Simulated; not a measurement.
## W(100) + 4 layers Mo(100) / 5.0 Å vacuum / W(100) under bias

What do a few layers of another metal do to the tunnel current? Case: W(100) + 4 layers Mo(100) / 5.0 Å vacuum / W(100).

Program: an electronic-structure code. Level of theory: plane-wave DFT, PBE, PAW files; density and current solved under bias between two reservoirs (Landauer), atoms on ideal sites. Results are calculated unless marked as measured.

## (1) Set-up

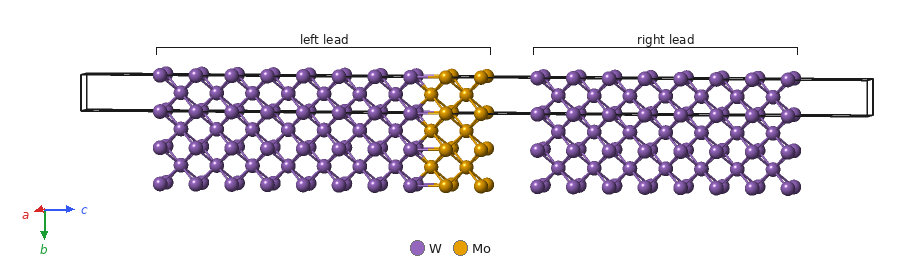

The starting structure, seen from the side, with the c axis across the page (tungsten purple, molybdenum orange). 1×3×1 cells are drawn. Some periodic images of atoms are drawn too.

The cell holds 34 atoms: 30 W and 4 Mo. Cell: a = 3.165 Å, b = 3.165 Å, c = 69.544 Å, α = 90.0°, β = 90.0°, γ = 90.0°. It derives from W and Mo. Regions: left lead, 19 atoms (15 W and 4 Mo); right lead, 15 atoms (15 W). Vacuum lies along c.

## (2) Current against voltage

The density is solved on a 6×6 mesh with one point along the slab's normal, since vacuum closes the cell; the transmission takes a finer 14×14 mesh, because tunnelling weighs small parts of the zone. The current is taken at 300 K, and the energy step of 0.036 eV resolves that Fermi function; the density is filled with the wider smearing of 0.1 eV, which the coarser mesh needs. The outer part of each lead acts as a reservoir. Both signs of the bias are run because the two electrodes differ.

input.yaml

```yaml
crystal:
  lattice:
    - [3.1648, 0.0, 0.0]
    - [0.0, 3.1648, 0.0]
    - [0.0, 0.0, 69.5438746118]
  atoms:
    - { symbol: W, position: [0.0, 0.0, 0.1006558815] }
    - { symbol: W, position: [0.5, 0.5, 0.1234098624] }
    - { symbol: W, position: [0.0, 0.0, 0.1461638434] }
    - { symbol: W, position: [0.5, 0.5, 0.1689178244] }
    - { symbol: W, position: [0.0, 0.0, 0.1916718054] }
    - { symbol: W, position: [0.5, 0.5, 0.2144257864] }
    - { symbol: W, position: [0.0, 0.0, 0.2371797673] }
    - { symbol: W, position: [0.5, 0.5, 0.2599337483] }
    - { symbol: W, position: [0.0, 0.0, 0.2826877293] }
    - { symbol: W, position: [0.5, 0.5, 0.3054417103] }
    - { symbol: W, position: [0.0, 0.0, 0.3281956912] }
    - { symbol: W, position: [0.5, 0.5, 0.3509496722] }
    - { symbol: W, position: [0.0, 0.0, 0.3737036532] }
    - { symbol: W, position: [0.5, 0.5, 0.3964576342] }
    - { symbol: W, position: [0.0, 0.0, 0.4192116152] }
    - { symbol: Mo, position: [0.5, 0.5, 0.4417747086] }
    - { symbol: Mo, position: [0.0, 0.0, 0.4641469146] }
    - { symbol: Mo, position: [0.5, 0.5, 0.4865191206] }
    - { symbol: Mo, position: [0.0, 0.0, 0.5088913267] }
    - { symbol: W, position: [0.0, 0.0, 0.5807883848] }
    - { symbol: W, position: [0.5, 0.5, 0.6035423658] }
    - { symbol: W, position: [0.0, 0.0, 0.6262963468] }
    - { symbol: W, position: [0.5, 0.5, 0.6490503278] }
    - { symbol: W, position: [0.0, 0.0, 0.6718043088] }
    - { symbol: W, position: [0.5, 0.5, 0.6945582897] }
    - { symbol: W, position: [0.0, 0.0, 0.7173122707] }
    - { symbol: W, position: [0.5, 0.5, 0.7400662517] }
    - { symbol: W, position: [0.0, 0.0, 0.7628202327] }
    - { symbol: W, position: [0.5, 0.5, 0.7855742136] }
    - { symbol: W, position: [0.0, 0.0, 0.8083281946] }
    - { symbol: W, position: [0.5, 0.5, 0.8310821756] }
    - { symbol: W, position: [0.0, 0.0, 0.8538361566] }
    - { symbol: W, position: [0.5, 0.5, 0.8765901376] }
    - { symbol: W, position: [0.0, 0.0, 0.8993441185] }
kpoints:
  mp_grid: { grid: [6, 6, 1] }
hamiltonian:
  xc: pbe
scf:
  occupations: { method: fermi_dirac, width: 0.1 }
  max_iter: 80
output:
  current_voltage:
    leads: [[6, 8], [25, 27]]
    bias: [0.5, -0.5, 1.0, -1.0]
    kmesh: [14, 14]
    de: 0.036
    electrode_ends: [18, 19]
  write_potential: true
  write_density: true
  volumetric_format: npy
  elf: true
```

On the command line:

```console
> dft run input.yaml --threads 4 --pin off --max-ram 15360MiB --backend cpu --events-out ev --progress --plain --runs-dir out
```

Numbers of over 12 decimals in the logs are rounded to 6 here.

Log:

```text
Engine: dft, aarch64-unknown-linux-gnu
Pseudopotentials: kind: paw
Pseudopotential: W, paw, valence charge 14, recommended cutoff 420 eV (normal), W.paw
Pseudopotential: Mo, paw, valence charge 14, recommended cutoff 420 eV (normal), Mo.paw
Functional definition: PBE
  parameter kappa = 0.804
  parameter beta = 0.066725
  exchange = pbe_x(kappa = kappa, mu = beta*pi^2/3)
  correlation = pbe_c(beta = beta)
Crystal: 34 atoms, lattice volume = 696.549 Å³
Basis set: ecut = 420 eV, 13721 PW (Γ)
Bands: 286, of which v1, the nominal top of the filled ones, is band 238 counted from 1 (237 counted from 0)
Symmetry: 8 space group operations
Space group: P4mm (ITA 99), of the structure as read, at distance tolerance 8.9e-5 Å
k-points: 10 of 36
Non-local potential: W, projectors of the file, l = 0: 3, l = 1: 2, l = 2: 2, l = 3: 1
Non-local potential: Mo, projectors of the file, l = 0: 3, l = 1: 2, l = 2: 2, l = 3: 1
PAW form: soft (Blöchl's): semilocal exchange-correlation on the pseudo side does not see the compensation charge
PAW one-centre angular grid: W, 590 points (default); XC on 64 Gauss nodes
PAW one-centre angular grid: Mo, 590 points (default); XC on 64 Gauss nodes
Initial density: superposition of atomic densities (neutral atoms: chi_scale 0, normalization atom), corrected by the library's trained network
Initial wavefunctions: pseudopotential atomic-orbital guess
Functional: x = pbe(κ = 0.804, μ = 0.219515), c = pbe(β = 0.066725)
SCF iter   1: F=—  HF=-331359.478945 eV  |F-HF|=—  |Δ(HF+E_count)|=         —  Δρ=9.19e-3  dr2=5.57e1  ethr=1.77e-3  ⟨swp⟩=7.5  Hψ=12226  notcnv=0
preconditioner: auto → LDOS  [metal: Δε(μ)=0.008 eV  Ē_g=4.781 eV  σ=0.100 eV  W_gap=0.02  n_scr=196 (ndim 8)  ℏωp=20.1 eV  f_vac=0.185  D(μ)=19.71/eV (n_scr^D=150)  β→1.0]
SCF iter   2: F=—  HF=-331359.188902 eV  |F-HF|=—  |Δ(HF+E_count)|=   2.90e-1  Δρ=3.78e-3  dr2=1.32e0  ethr=1.77e-3  ⟨swp⟩=1.8  Hψ=3441  notcnv=0  defer=8
SCF iter   3: F=—  HF=-331359.169197 eV  |F-HF|=—  |Δ(HF+E_count)|=   1.97e-2  Δρ=2.50e-3  dr2=1.43e-1  ethr=2.77e-4  ⟨swp⟩=2.0  Hψ=3945  notcnv=0  defer=12
SCF iter   4: F=—  HF=-331359.157232 eV  |F-HF|=—  |Δ(HF+E_count)|=   1.20e-2  Δρ=4.98e-4  dr2=9.80e-3  ethr=3.01e-5  ⟨swp⟩=2.6  Hψ=3950  notcnv=0  defer=12
SCF iter   5: F=—  HF=-331359.157217 eV  |F-HF|=—  |Δ(HF+E_count)|=   1.53e-5  Δρ=1.77e-4  dr2=4.80e-4  ethr=2.06e-6  ⟨swp⟩=2.7  Hψ=4099  notcnv=0  defer=12
SCF iter   6: F=—  HF=-331359.157338 eV  |F-HF|=—  |Δ(HF+E_count)|=   1.21e-4  Δρ=6.14e-5  dr2=1.02e-4  ethr=1.01e-7  ⟨swp⟩=2.2  Hψ=3939  notcnv=0  defer=12
SCF iter   7: F=—  HF=-331359.157355 eV  |F-HF|=—  |Δ(HF+E_count)|=   1.68e-5  Δρ=2.26e-5  dr2=1.32e-5  ethr=2.14e-8  ⟨swp⟩=2.1  Hψ=3854  notcnv=0  defer=12
SCF iter   8: F=—  HF=-331359.157970 eV  |F-HF|=—  |Δ(HF+E_count)|=   6.15e-4  Δρ=9.59e-6  dr2=2.36e-6  ethr=2.78e-9  ⟨swp⟩=2.4  Hψ=4069  notcnv=0  defer=7
SCF iter   9: F=—  HF=-331359.157970 eV  |F-HF|=—  |Δ(HF+E_count)|=   6.90e-8  Δρ=4.72e-6  dr2=3.94e-7  ethr=4.96e-10  ⟨swp⟩=3.0  Hψ=4170  notcnv=0  defer=7
SCF iter  10: F=-331359.157970 eV  HF=-331359.157970 eV  |F-HF|=3.04e-8  |Δ(HF+E_count)|=   4.20e-8  Δρ=1.98e-6  dr2=7.80e-8  ethr=2.10e-11  ⟨swp⟩=9.2  Hψ=7885  notcnv=0
SCF 1 converged in 10 iterations: F = -331359.157970 eV  dr2 = 7.80e-8
  greatest PAW one-centre occupation: 1.000 electrons in one spin orbital (limit 2), on the W atom at site 0 (counted from 0), in its partial waves of l = 0
bias +0 V, iteration  1: dr2 2.65e-2 eV, mean Fermi level 16.4304 eV
bias +0 V, iteration  2: dr2 1.81e-3 eV, mean Fermi level 16.4318 eV
bias +0 V, iteration  3: dr2 3.24e-4 eV, mean Fermi level 16.4319 eV
bias +0 V, iteration  4: dr2 2.30e-5 eV, mean Fermi level 16.4322 eV
bias +0 V, iteration  5: dr2 1.91e-6 eV, mean Fermi level 16.4324 eV
bias +0 V, iteration  6: dr2 3.94e-7 eV, mean Fermi level 16.4325 eV
bias +0 V, iteration  7: dr2 9.23e-8 eV, mean Fermi level 16.4325 eV
bias +0.5 V, iteration  1: dr2 3.49e2 eV, mean Fermi level 16.4060 eV
bias +0.5 V, iteration  2: dr2 2.46e1 eV, mean Fermi level 16.4081 eV
bias +0.5 V, iteration  3: dr2 5.23e0 eV, mean Fermi level 16.4186 eV
bias +0.5 V, iteration  4: dr2 4.48e-1 eV, mean Fermi level 16.4170 eV
bias +0.5 V, iteration  5: dr2 3.40e-2 eV, mean Fermi level 16.4174 eV
bias +0.5 V, iteration  6: dr2 8.99e-3 eV, mean Fermi level 16.4174 eV
bias +0.5 V, iteration  7: dr2 6.63e-4 eV, mean Fermi level 16.4174 eV
bias +0.5 V, iteration  8: dr2 3.70e-5 eV, mean Fermi level 16.4174 eV
bias +0.5 V, iteration  9: dr2 1.74e-6 eV, mean Fermi level 16.4174 eV
bias +0.5 V, iteration 10: dr2 5.37e-7 eV, mean Fermi level 16.4174 eV
bias +0.5 V, iteration 11: dr2 9.44e-8 eV, mean Fermi level 16.4174 eV
bias -0.5 V, iteration  1: dr2 2.47e0 eV, mean Fermi level 16.4588 eV
bias -0.5 V, iteration  2: dr2 6.57e-1 eV, mean Fermi level 16.4579 eV
bias -0.5 V, iteration  3: dr2 4.41e-2 eV, mean Fermi level 16.4575 eV
bias -0.5 V, iteration  4: dr2 1.40e-2 eV, mean Fermi level 16.4581 eV
bias -0.5 V, iteration  5: dr2 2.83e-3 eV, mean Fermi level 16.4581 eV
bias -0.5 V, iteration  6: dr2 2.97e-4 eV, mean Fermi level 16.4581 eV
bias -0.5 V, iteration  7: dr2 1.03e-4 eV, mean Fermi level 16.4582 eV
bias -0.5 V, iteration  8: dr2 2.39e-5 eV, mean Fermi level 16.4582 eV
bias -0.5 V, iteration  9: dr2 2.05e-6 eV, mean Fermi level 16.4582 eV
bias -0.5 V, iteration 10: dr2 4.00e-7 eV, mean Fermi level 16.4582 eV
bias -0.5 V, iteration 11: dr2 1.00e-7 eV, mean Fermi level 16.4582 eV
bias -0.5 V, iteration 12: dr2 2.63e-8 eV, mean Fermi level 16.4581 eV
bias +1 V, iteration  1: dr2 1.88e1 eV, mean Fermi level 16.4052 eV
bias +1 V, iteration  2: dr2 1.08e0 eV, mean Fermi level 16.4004 eV
bias +1 V, iteration  3: dr2 1.53e-1 eV, mean Fermi level 16.4011 eV
bias +1 V, iteration  4: dr2 1.51e-2 eV, mean Fermi level 16.4017 eV
bias +1 V, iteration  5: dr2 4.23e-3 eV, mean Fermi level 16.4016 eV
bias +1 V, iteration  6: dr2 8.85e-4 eV, mean Fermi level 16.4014 eV
bias +1 V, iteration  7: dr2 7.65e-5 eV, mean Fermi level 16.4016 eV
bias +1 V, iteration  8: dr2 1.52e-5 eV, mean Fermi level 16.4018 eV
bias +1 V, iteration  9: dr2 2.90e-6 eV, mean Fermi level 16.4018 eV
bias +1 V, iteration 10: dr2 1.02e-6 eV, mean Fermi level 16.4018 eV
bias +1 V, iteration 11: dr2 1.70e-7 eV, mean Fermi level 16.4018 eV
bias +1 V, iteration 12: dr2 2.06e-8 eV, mean Fermi level 16.4018 eV
bias -1 V, iteration  1: dr2 1.24e1 eV, mean Fermi level 16.4895 eV
bias -1 V, iteration  2: dr2 2.66e0 eV, mean Fermi level 16.4858 eV
bias -1 V, iteration  3: dr2 1.63e-1 eV, mean Fermi level 16.4849 eV
bias -1 V, iteration  4: dr2 3.02e-2 eV, mean Fermi level 16.4851 eV
bias -1 V, iteration  5: dr2 3.03e-3 eV, mean Fermi level 16.4851 eV
bias -1 V, iteration  6: dr2 1.96e-4 eV, mean Fermi level 16.4848 eV
bias -1 V, iteration  7: dr2 2.25e-5 eV, mean Fermi level 16.4848 eV
bias -1 V, iteration  8: dr2 5.46e-6 eV, mean Fermi level 16.4848 eV
bias -1 V, iteration  9: dr2 1.32e-6 eV, mean Fermi level 16.4848 eV
bias -1 V, iteration 10: dr2 3.11e-7 eV, mean Fermi level 16.4849 eV
bias -1 V, iteration 11: dr2 3.80e-8 eV, mean Fermi level 16.4849 eV
transmission: 195 of 1944 steps passed
transmission: 390 of 1944 steps passed
[...]
transmission: 1944 of 1944 steps passed
WARN: The output density's exchange-correlation potential varies sharply where the density is thin. Do not read a vacuum level from v_tot or v_xc, or from such a field of the output density. On a cell that repeats whose density bears no net charge and no dipole along the vacuum's axis use v_es (v_loc + v_h of the components); under efield.dipole_correction with no amplitude use v_es + v_field, which holds any externa [...]
SCF converged after 10 iterations
Free energy (F): -331359.157970 eV
Harris-Foulkes:  -331359.157970 eV  (|F-HF|=3.04e-8)
Internal energy: -331358.428715 eV  (E = F + TS)
E sigma→0 (E₀):  -331358.793343 eV
Entropy (-TS):   -0.729254 eV (-21.449 meV/atom)
Fermi energy:    16.432344 eV
--- Per-component energies (eV) ---
  E_band       = -5484.888243
  E_kinetic    = 15246.852198
  E_local      = -640075.278031  (includes V_loc(G=0)·N_el)
  E_nonlocal   = 592.755913
  E_hartree    = 315570.149819
  E_xc         = -8730.697635
  E_vxc        = -8064.539585  (∫ρ·V_xc dr)
  E_paw        = -269679.877536  (= ΣΔE_a)
  E_vpaw       = -4324.894189  (= ΣTr[D̂ρ^β])
  E_aug_tail   = -0.001570  (compensation charges beyond the density's cutoff)
  E_ewald      = 255717.668125
  E_smearing   = -0.729254  (= −TS)
  E_closure    = -0.000000  (closes the sum)
  Σ components = -331359.157970   (vs F -331359.157970, Δ=0.00e0)
--- Band table (eV; the first three rows and the last of 10) ---
  k-point 0: bands = [... 234 lower, 15.9796, 16.0667, 16.0667, 16.1265, 16.1393, 16.1422, 16.1701, 16.1701, ... 44 higher]
  k-point 1: bands = [... 234 lower, 16.3764, 16.5298, 16.5351, 16.5546, 16.5557, 16.5565, 16.5596, 16.6593, ... 44 higher]
  k-point 2: bands = [... 234 lower, 16.0909, 16.1462, 16.1508, 16.2561, 16.4305, 16.4491, 16.4832, 16.5550, ... 44 higher]
  k-point 9: bands = [... 234 lower, 17.8863, 18.2314, 18.2739, 18.3346, 18.3388, 18.3973, 18.5670, 18.5670, ... 44 higher]
--- Current–voltage curve ---
  leads      : [6, 8] from 7.00 to 29.15 and [25, 27] from 40.39 to 62.54 Å, reservoirs outside 21.10 and 48.45
  electrodes : end at 35.39 and 40.39 Å
  density    : 449 bands, filled at a thermal energy of 1.000e-1 eV; current at 300 K
  bias (V)   current (A)   every other point   every other energy   edges, levels   drop (V)   electrons moved   misfit (meV)   iterations
        +0      0.0000e0            0.0000e0             0.0000e0        0.0000e0     +0.000            0.00e0           69.3   7
      +0.5     4.7633e-6           3.2557e-6            4.7719e-6       9.2574e-8     +0.461           5.50e-3           71.9   11
      -0.5    -4.7414e-6          -3.1213e-6           -4.7637e-6       4.5418e-8     -0.449          -3.83e-3           42.7   12
        +1     6.9727e-6           6.2962e-6            6.9984e-6       2.7380e-8     +0.937           1.29e-2           71.3   12
        -1    -8.4353e-6          -7.5182e-6           -8.4384e-6       1.0772e-8     -0.927          -1.25e-2           31.3   11
  At 0 V the conductance is 9.7828e-6 S, 9.7672e13 S/m².
```

It took 52 min on 4 threads of Arm Neoverse V1, shared host; peak memory 7.5 GiB; 2.7 h of CPU time.

Numbers from this step:

```
free energy                               : -331359.1580 eV
energy at zero smearing                   : -331358.7933 eV
Fermi energy                              : 16.43 eV
conductance at 0 V                        : 9.77e13 S/m²
conductance at 0 V per cell               : 0.1263 G₀
current at 0.5 V                          : 4.76e-6 A
voltage drop at 0.5 V                     : 0.4605 V
current at -0.5 V                         : -4.74e-6 A
voltage drop at -0.5 V                    : -0.4487 V
current at 1 V                            : 6.97e-6 A
voltage drop at 1 V                       : 0.9366 V
current at -1 V                           : -8.44e-6 A
voltage drop at -1 V                      : -0.9272 V
cell area                                 : 10.02 Å²
I/V at the lowest positive bias, per cell : 0.1230 G₀
```

Cell area 10.016 Å². Table of current through one cell, I by bias:

| bias (V) | current through one cell, I (μA) |
| --- | --- |
| -1.000 | -8.44 |
| -0.500 | -4.74 |
| 0.000 | 0 |
| 0.500 | 4.76 |
| 1.000 | 6.97 |

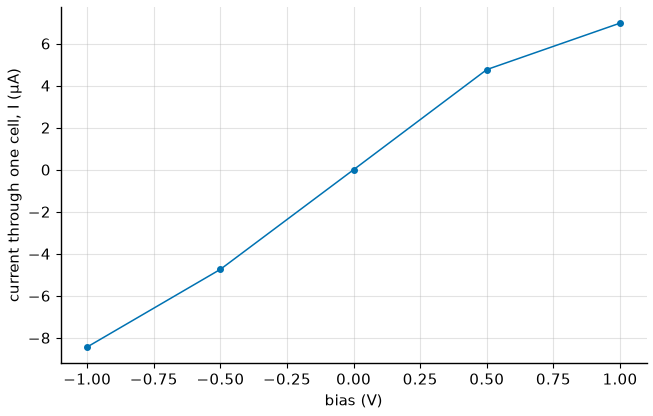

Current through one cell, I, plotted against bias.

Curves for up to five of the biases; the window between the two Fermi levels is ±V/2. The transmission per spin, zone mean by energy, zero at the mean Fermi level; read off at these points:

| energy (eV) | 0 V | 0.5 V | -0.5 V | 1 V | -1 V |
| --- | --- | --- | --- | --- | --- |
| -0.70 | - | - | - | 0.0568 | 0.104 |
| -0.68 | - | - | - | 0.0626 | 0.101 |
| -0.60 | - | - | - | 0.0548 | 0.0988 |
| -0.50 | - | 0.0804 | 0.111 | 0.0426 | 0.0844 |
| -0.43 | - | 0.0725 | 0.121 | 0.0348 | 0.0757 |
| -0.40 | - | 0.0652 | 0.110 | 0.0437 | 0.0839 |
| -0.30 | - | 0.110 | 0.0762 | 0.0523 | 0.0515 |
| -0.22 | 0.171 | 0.129 | 0.0804 | 0.0561 | 0.0621 |
| -0.20 | 0.170 | 0.132 | 0.101 | 0.0591 | 0.0632 |
| -0.14 | 0.158 | 0.134 | 0.107 | 0.0573 | 0.0669 |
| -0.10 | 0.143 | 0.126 | 0.1000 | 0.0597 | 0.0637 |
| 0.00 | 0.124 | 0.114 | 0.122 | 0.0980 | 0.107 |
| 0.10 | 0.132 | 0.0973 | 0.152 | 0.110 | 0.145 |
| 0.20 | 0.203 | 0.125 | 0.140 | 0.114 | 0.142 |
| 0.22 | 0.211 | 0.122 | 0.137 | 0.113 | 0.140 |
| 0.30 | - | 0.115 | 0.137 | 0.123 | 0.145 |
| 0.40 | - | 0.158 | 0.167 | 0.144 | 0.170 |
| 0.50 | - | 0.192 | 0.232 | 0.145 | 0.205 |
| 0.60 | - | - | - | 0.167 | 0.198 |
| 0.70 | - | - | - | 0.175 | 0.188 |
| 0.72 | - | - | - | 0.178 | 0.185 |

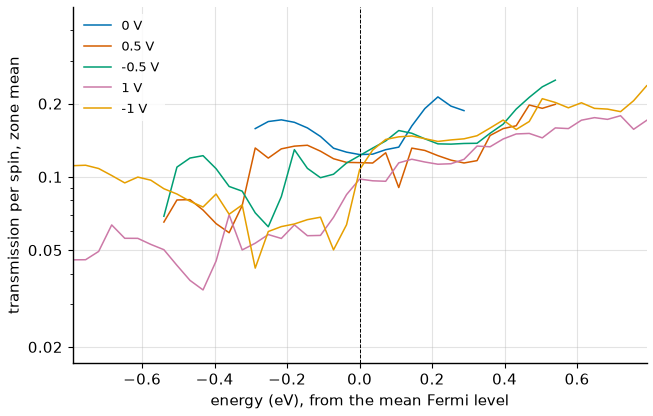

Transmission per spin, zone mean against energy.

(Part 1 of 2 ends here.)

[Logs are printed without paths, hosts, clocks, repeated set-up lines and the standing remarks that a program may print on its own settings, such as how far it seeks lower states.]

[Hosts, paths, dates, database ids (printed as entryN), source tags and the programs' standing remarks are cut or masked in the printed files.]
